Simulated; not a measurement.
# Cooling Ta2O5 (98 atoms) from the melt by DFT dynamics, part 6 of 7

Wanted: the structure of Ta2O5 (98 atoms) in the melt and after a fast quench.

Kohn-Sham DFT, r2SCAN, PAW (set soft_2), plane waves.

The cell: 70 O and 28 Ta. Only the Γ point is sampled, in a cell whose shortest periodic width is 11 Å. No spin–orbit coupling is included.

So far, density (g/cm³): step 5 (structure statistics late in the run) 7.49; step 8 (structure statistics late in the run) 7.49; step 10 (structure statistics after relaxation) 7.54.

## (11) Single point of the relaxed cell

One more single point at the end of the walk gives the fuller output and checks the residual forces.

input.yaml reads:

```yaml
crystal:
  lattice:
    - [11.03296, -0.02835, 0.16916]
    - [-0.02835, 11.02794, -0.36783]
    - [0.16916, -0.36783, 11.21977]
  atoms:
    - { symbol: O, position: [0.06772, 0.87609, 0.73914] }
    - { symbol: O, position: [0.54185, 0.95056, 0.29033] }
    - { symbol: O, position: [0.50139, 0.42474, 0.20645] }
    - { symbol: O, position: [0.46929, 0.99087, 0.51719] }
    [... 88 atom lines left out ...]
    - { symbol: Ta, position: [0.00287, 0.67664, 0.25798] }
    - { symbol: Ta, position: [0.76327, 0.53749, 0.38304] }
    - { symbol: Ta, position: [0.89031, 0.44898, 0.07025] }
    - { symbol: Ta, position: [0.1846, 0.31663, 0.96904] }
    - { symbol: Ta, position: [0.91197, 0.9161, 0.04974] }
    - { symbol: Ta, position: [0.42551, 0.85104, 0.88375] }
kpoints:
  mp_grid: { grid: [1, 1, 1] }
hamiltonian:
  xc: r2scan
scf:
  occupations: { method: fermi_dirac, width: 0.05 }
output:
  forces: true
  stress: true
  populations: true
  dos:
    method: { smearing: { sigma: 0.08 } }
    de: 0.1
    projected: { site_lists: { O: [O], Ta: [Ta] } }
  eigenvalues: true
  write_density: true
  write_potential: true
  volumetric_format: npy
  elf: true
```

Started as:

```
$ dft run input.yaml --threads 32 --pin off --max-ram 143360MiB --backend cuda --events-out ev --progress --plain --runs-dir out
```

The program printed:

```text
[...]
GPU FFT provider: cuFFT
GPU libraries: cuBLAS 13.8.1, cuFFT 12.4.0, cuSOLVER 12.3.2
[...]
Crystal: 98 atoms, lattice volume = 1363.305 Å³
Basis set: ecut = 500 eV, 34625 PW (Γ), exchange–correlation on 324×324×360 points (64 copies of the dense FFT grid, shifted against one another)
Bands: 490, of which v1, the nominal top of the filled ones, is band 392 counted from 1 (391 counted from 0)
Symmetry: 1 space group operations
[...]
k-points: 1
[...]
GPU buffer pool allocated for 590490 grid points (all kernels)
[...]
SCF iter   1: F=—  HF=-318349.410914 eV  |F-HF|=—  |Δ(HF+E_count)|=         —  Δρ=1.12e-2  dr2=1.89e0  dr2_τ=6.75e0  ethr=1.77e-3  ⟨swp⟩=6.0  Hψ=1718  notcnv=0  defer=33
[...]
SCF iter  11: F=-318350.654171 eV  HF=-318350.654171 eV  |F-HF|=7.61e-8  |Δ(HF+E_count)|=   1.45e-7  Δρ=1.44e-6  dr2=4.56e-8  dr2_τ=2.98e-9  ethr=1.28e-11  ⟨swp⟩=15.0  Hψ=3843  notcnv=0
SCF 1 converged in 11 iterations: F = -318350.654171 eV  dr2 = 4.56e-8
[...]
WARN: The input density's exchange-correlation potential varies sharply where the density is thin. Do not read a vacuum level from v_tot or v_xc, or from such a field of the output density. On a cell that repeats whose density bears no net charge and no dipole along the vacuum's axis use v_es (v_loc + v_h of the components); [...]
SCF converged after 11 iterations
Free energy (F): -318350.654171 eV
[...]
Internal energy: -318350.654171 eV  (E = F + TS)
E sigma→0 (E₀):  -318350.654171 eV
Fermi energy:    8.245942 eV
[...]
--- Forces (eV/Å), atoms counted from 1 ---
[... 98 lines of forces left out ...]
  max |Σ_I F_I| component: 6.42e-5 eV/Å
--- Stress (GPa, compression-positive) ---
        0.000178       0.005849      -0.005974
        0.005854       0.005835       0.004538
       -0.005973       0.004536       0.010827
  P = ⅓ Tr σ = 0.0056 GPa (0.056 kbar)
--- Band table (eV) ---
[... left out ...]
--- Löwdin populations: 98 sites ---
  site symbol       q [e]
[... 98 lines, one an atom, left out ...]
  spilling = 0.004925 (of n_electrons = 784.000000)
```

It took 3.2 s on 1 × NVIDIA GB200 with 32 threads of Arm Neoverse V2, shared host; peak memory 2.6 GiB; 20 s of CPU time.

That memory is the host's; the program planned up to 5.2 GiB on the GPU.

The program notes that the exchange-correlation potential is rough where the density is thin.

Numbers from this run:

```
free energy                                      : -318350.6542 eV
free energy per atom                             : -3248.4761 eV/atom
SCF cycles                                       : 11
pressure                                         : 0.005613 GPa
r.m.s. force component                           : 0.00608 eV/Å
longest force                                    : 0.02748 eV/Å
Fermi energy                                     : 8.246 eV
gap (highest filled to lowest empty level) : 3.776 eV
spilling of the projection                       : 0.004925
```

Löwdin charges by element and coordination (they lack the spilled electrons, 0.039 e an atom on average):

| element | coordination | atoms | mean charge (e) | spread | least | most |
| --- | --- | --- | --- | --- | --- | --- |
| O | all | 70 | -0.681 | 0.0474 | -0.769 | -0.588 |
| O | 2 | 48 | -0.654 | 0.0287 | -0.724 | -0.588 |
| O | 3 | 22 | -0.739 | 0.0203 | -0.769 | -0.710 |
| Ta | all | 28 | 1.84 | 0.0266 | 1.78 | 1.88 |
| Ta | 5 | 10 | 1.84 | 0.0232 | 1.79 | 1.88 |
| Ta | 6 | 14 | 1.84 | 0.0295 | 1.78 | 1.88 |
| Ta | 7 | 4 | 1.85 | 0.0222 | 1.82 | 1.87 |

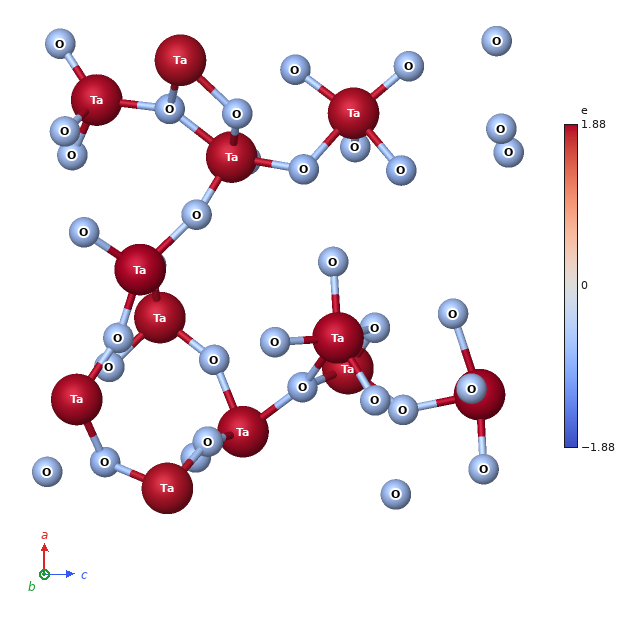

Atoms coloured by Löwdin charge. Drawn is a slice 4 Å thick, seen along the normal of the ac plane. Bonds to atoms that aren't drawn are left out.

States in the cell by windows of 1 eV, zero at the Fermi level; some projections on atomic orbitals stand beside the total:

| from (eV) | to (eV) | total | O p | Ta d |
| --- | --- | --- | --- | --- |
| -10 | -8 | 0.0 | 0.0 | 0.0 |
| -8 | -7 | 36.8 | 25.1 | 9.4 |
| -7 | -6 | 73.6 | 51.0 | 19.2 |
| -6 | -5 | 68.1 | 50.8 | 14.3 |
| -5 | -4 | 71.2 | 58.1 | 10.2 |
| -4 | -3 | 86.7 | 76.8 | 7.2 |
| -3 | -2 | 79.2 | 74.4 | 3.0 |
| -2 | -1 | 4.4 | 4.2 | 0.2 |
| -1 | 1 | 0.0 | 0.0 | 0.0 |
| 1 | 2 | 5.2 | 0.6 | 4.4 |
| 2 | 3 | 46.9 | 6.7 | 37.6 |
| 3 | 4 | 56.1 | 11.5 | 39.6 |

The curve was stored every 0.100 eV, coarse against its broadening of 0.08 eV, so these counts are rough.

Between -26 and -10 eV lie 140 more states.

The stored curve holds about 560 of the 784 electrons; the rest, give or take the few that broadening carries across the Fermi level, lie in deeper levels below its range.

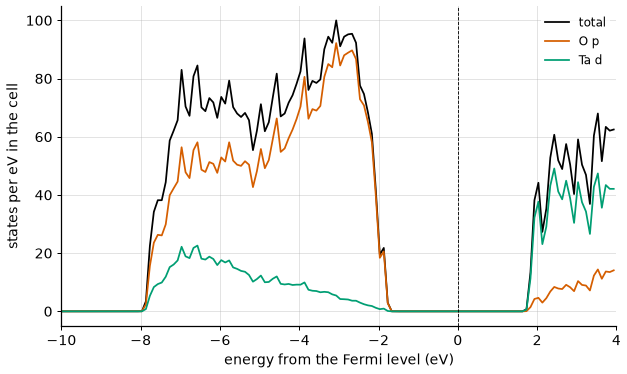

Total and projected density of states, with the broadening of the input.

Not all projections were asked for or kept, so they needn't add up to the total.

The levels nearest the highest filled one (over half full), pooled over k-points and spins:

| level less the highest filled one (eV) | occupation |
| --- | --- |
| -0.244 | 2 |
| -0.240 | 2 |
| -0.205 | 2 |
| -0.190 | 2 |
| -0.019 | 2 |
| 0 | 2 |
| 3.78 | 0 |
| 3.83 | 0 |
| 3.86 | 0 |
| 3.92 | 0 |
| 3.96 | 0 |
| 3.98 | 0 |

Mean Löwdin charges: O -0.68, Ta +1.84 e (they miss 0.49 % of the electrons, so they add up to more than the cell's charge). The largest share in the top eV of filled states is O p (95 % of the projected weight), and in the lowest eV of empty states Ta d (83 % of the projected weight).

The surroundings of O21, whose charge lies farthest from its element's mean, nearest first, numbered as they follow in the input and with coordinates relative to it.

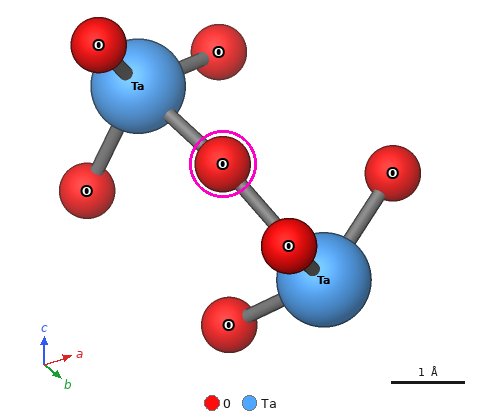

The atoms of the table, within 2.8 Å (arrows a, b, c point along x, y, z); some may hide others; the central atom is ringed.

| atom | x | y | z | distance (Å) | bonds | Löwdin charge (e) |
| --- | --- | --- | --- | --- | --- | --- |
| O21 | 0.00 | 0.00 | 0.00 | 0.00 | 2 | -0.59 |
| Ta83 | -1.09 | -0.47 | 1.34 | 1.79 | 6 | 1.78 |
| Ta96 | 0.85 | 1.30 | -1.46 | 2.13 | 7 | 1.87 |
| O22 | 1.69 | 1.75 | 0.21 | 2.45 | 2 | -0.64 |
| O50 | -1.02 | 1.87 | -1.34 | 2.52 | 2 | -0.62 |
| O64 | 1.43 | -0.59 | -2.03 | 2.55 | 3 | -0.76 |
| O65 | -0.54 | -2.44 | 0.86 | 2.64 | 3 | -0.72 |
| O56 | -2.55 | 0.60 | 0.63 | 2.70 | 3 | -0.74 |
| O69 | -0.68 | 1.02 | 2.50 | 2.78 | 2 | -0.68 |

The column of bonds counts only the pairs O-Ta within 2.76 Å; other neighbours, such as metal atoms beside each other in a compound, aren't counted, and periodic images can show an atom twice.

## (12) Functional HSE06 (420 eV)

HSE06 mixes in a quarter of exact exchange at short range, which counters self-interaction, at a higher cost. Besides, the cutoff goes from 500 to 420 eV.

This step: Kohn-Sham DFT, HSE06, PAW (set soft_2), plane waves.

input.yaml, the sections that differ from step 11:

```yaml
hamiltonian:
  xc: hse06
output:
  forces: true
  stress: true
  populations: true
  dos:
    method: { smearing: { sigma: 0.1 } }
    de: 0.1
    projected: { site_lists: { O: [O], Ta: [Ta] } }
  eigenvalues: true
# crystal, kpoints, scf: as in step 11
```

The program printed:

```text
[...]
Warning: output.stress: scf.exx.energy_threshold = 1e-6 eV is looser than the 1.6e-7 eV advised for a stress under a hybrid functional (1e-8 eV for each atom of the cell: 98, of which 16 are counted). Every SCF of the exchange loop can meet its threshold on dr2 while the loop round them stops early: [...]
exact exchange: scf.exx.singularity resolves to wigner_seitz, which cuts the screened interaction at the faces of the exchange supercell's Wigner-Seitz cell, so that each pair interacts once, at the shortest of its separations (the periodic images that this leaves out come, [...]
[...]
Crystal: 98 atoms, lattice volume = 1363.305 Å³
Basis set: ecut = 420 eV, 26675 PW (Γ), exchange–correlation on 150×150×160 points (8 copies of the dense FFT grid, shifted against one another)
Bands: 490, of which v1, the nominal top of the filled ones, is band 392 counted from 1 (391 counted from 0)
Symmetry: 1 space group operations
[...]
k-points: 1
[...]
SCF iter   1: F=—  HF=-317918.425342 eV  |F-HF|=—  |Δ(HF+E_count)|=         —  Δρ=6.54e-3  dr2=5.74e-1  ethr=1.77e-3  ⟨swp⟩=6.0  Hψ=2127  notcnv=0
[...]
SCF iter   2: F=—  HF=-317918.439905 eV  |F-HF|=—  |Δ(HF+E_count)|=   1.46e-2  Δρ=6.06e-3  dr2=5.48e-1  ethr=7.32e-5  ⟨swp⟩=7.0  Hψ=1646  notcnv=0  defer=7
[...]
SCF iter   5: F=-317918.339556 eV  HF=-317918.339348 eV  |F-HF|=2.07e-4  |Δ(HF+E_count)|=   1.90e-3  Δρ=3.23e-4  dr2=6.88e-4  ethr=2.66e-6  ⟨swp⟩=5.0  Hψ=974  notcnv=0  defer=3
SCF 1 stopped early in 5 iterations: F = -317918.339556 eV  dr2 = 6.88e-4
[...]
Exchange kernel: α = 0.2500, screened, ω = 0.2079 Å⁻¹, Wigner–Seitz truncation, v(0) = 951.4992 eV·Å³, q-mesh 1×1×1, nearest image of the exchange supercell L = 11.03 Å, pair-density grid 54×54×54, without the augmentation charges, whose exchange is taken in its separable form (sized by the pseudopotential files, [...]
Frozen-core exchange: fock
SCF iter   1: F=—  HF=-317921.608929 eV  |F-HF|=—  |Δ(HF+E_count)|=         —  Δρ=1.36e-2  dr2=4.16e0  ethr=8.77e-7  ⟨swp⟩=8.0  Hψ=2561  notcnv=0
[...]
SCF iter   2: F=—  HF=-317920.740572 eV  |F-HF|=—  |Δ(HF+E_count)|=   8.68e-1  Δρ=1.22e-2  dr2=1.88e0  ethr=8.77e-7  ⟨swp⟩=6.0  Hψ=2353  notcnv=0
[...]
SCF iter   8: F=-317920.703342 eV  HF=-317920.703351 eV  |F-HF|=8.46e-6  |Δ(HF+E_count)|=   4.39e-5  Δρ=3.88e-5  dr2=8.23e-5  ethr=3.83e-8  ⟨swp⟩=3.0  Hψ=1219  notcnv=0
SCF 2 stopped early in 8 iterations: F = -317920.703342 eV  dr2 = 8.23e-5
  Residual-converged pass: ⟨swp⟩=4.0  Hψ=1500  notcnv=0  max |occ|·‖R‖ = 5.8e-6 eV (tolerance 6.7e-6 eV)  dr2=8.25e-5  dr2_onsite=9.67e-7  max |Δocc| = 0.0e0
[...]
hybrid outer 1: dexx = +4.159e-1 eV, tail = 4.42e-4 eV
[...]
Frozen-core exchange: fock
SCF iter   1: F=—  HF=-317920.699040 eV  |F-HF|=—  |Δ(HF+E_count)|=         —  Δρ=1.19e-4  dr2=2.56e-4  ethr=2.82e-7  ⟨swp⟩=11.0  Hψ=1390  notcnv=0
[...]
SCF iter   7: F=-317920.698993 eV  HF=-317920.698993 eV  |F-HF|=5.65e-9  |Δ(HF+E_count)|=   3.32e-8  Δρ=6.38e-7  dr2=6.66e-9  ethr=1.84e-11  ⟨swp⟩=3.0  Hψ=922  notcnv=0
SCF 3 converged in 7 iterations: F = -317920.698993 eV  dr2 = 6.66e-9
[...]
hybrid outer 2: dexx = +9.363e-6 eV, tail = 6.03e-8 eV, Δε = 5.87e-3 eV (about 7.73e-5 eV left of the loop's levels), ΔF = 2.81e-2 eV/Å (tail 1.58e-3)
[...]
Frozen-core exchange: fock
SCF iter   1: F=—  HF=-317920.698993 eV  |F-HF|=—  |Δ(HF+E_count)|=         —  Δρ=1.27e-6  dr2=9.38e-9  ethr=3.85e-11  ⟨swp⟩=20.0  Hψ=1534  notcnv=3
[...]
SCF iter   2: F=-317920.698993 eV  HF=-317920.698993 eV  |F-HF|=6.98e-10  |Δ(HF+E_count)|=   2.68e-9  Δρ=3.50e-7  dr2=1.09e-9  ethr=1.28e-11 (applied; sched 1.18e-12)  ⟨swp⟩=2.0  Hψ=882  notcnv=0
SCF 4 converged in 2 iterations: F = -317920.698993 eV  dr2 = 1.09e-9
[...]
hybrid SCF converged: 3 outer / 17 inner (+5 warm-up), last move |dexx| = 1.61e-9 eV, tail = 2.30e-9 eV
Stability not checked: this state was not tested for a lower state beside it, because the functional holds exact exchange (a hybrid, or Hartree-Fock), whose exchange loop this test does not read (fock_operator; see scf.lower_state_search)
Free energy (F): -317920.698993 eV
Frozen-core exchange: fock
[...]
Internal energy: -317920.698993 eV  (E = F + TS)
E sigma→0 (E₀):  -317920.698993 eV
Fermi energy:    8.107913 eV
[...]
Σ components = -317920.698993   (vs F -317920.698993, Δ=5.82e-11)
--- Forces (eV/Å), atoms counted from 1 ---
[... 98 lines of forces left out ...]
  max |Σ_I F_I| component: 6.55e-5 eV/Å
--- Stress (GPa, compression-positive) ---
       -1.043473      -0.032345      -0.064075
       -0.032345      -1.103857       0.056376
       -0.064075       0.056376      -0.897219
  P = ⅓ Tr σ = -1.0148 GPa (-10.148 kbar)
--- Band table (eV) ---
[... left out ...]
--- Löwdin populations: 98 sites ---
  site symbol       q [e]
[... 98 lines, one an atom, left out ...]
  spilling = 0.005258 (of n_electrons = 784.000000)
```

Run time: 14 s. Hardware: 1 × NVIDIA GB200 with 32 threads; peak memory 5.6 GiB.

That memory is the host's.

The program notes that the exchange threshold is loose for the stress.

Geometry and reference: those of the single point of the relaxed cell.

Forces differ from those of the single point of the relaxed cell by 92 meV/Å r.m.s.; the pressure by -1.0 GPa and the gap by +1.1 eV.

Numbers from this run:

* free energy: -317920.6990 eV
* free energy per atom: -3244.0888 eV/atom
* SCF cycles: 22
* pressure: -1.015 GPa
* r.m.s. force component: 0.09329 eV/Å
* longest force: 0.3089 eV/Å
* Fermi energy: 8.108 eV
* gap (highest filled to lowest empty level): 4.839 eV
* spilling of the projection: 0.005258

Length of the force by element and coordination:

| element | coordination | atoms | mean length of the force (eV/Å) | spread | least | most |
| --- | --- | --- | --- | --- | --- | --- |
| O | all | 70 | 0.144 | 0.0686 | 0.0239 | 0.301 |
| O | 2 | 48 | 0.168 | 0.0652 | 0.0596 | 0.301 |
| O | 3 | 22 | 0.0924 | 0.0426 | 0.0239 | 0.158 |
| Ta | all | 28 | 0.154 | 0.0626 | 0.0389 | 0.309 |
| Ta | 5 | 10 | 0.172 | 0.0576 | 0.107 | 0.256 |
| Ta | 6 | 14 | 0.148 | 0.0669 | 0.0389 | 0.309 |
| Ta | 7 | 4 | 0.132 | 0.045 | 0.0988 | 0.210 |

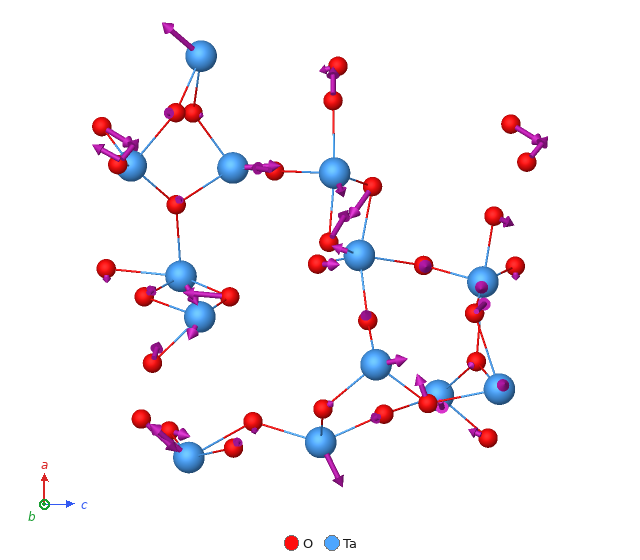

Forces as arrows; the longest in the cell is 0.309 eV/Å. Drawn is a slice 4 Å thick, seen along the normal of the ac plane. Bonds to atoms that aren't drawn are left out.

[end of part 6 of 7]

[Logs are printed without paths, hosts, clocks, repeated set-up lines and the standing remarks that a program may print on its own settings, such as how far it seeks lower states.]

[Hosts, paths, dates, database ids (printed as entryN), source tags and the programs' standing remarks are cut or masked in the printed files.]
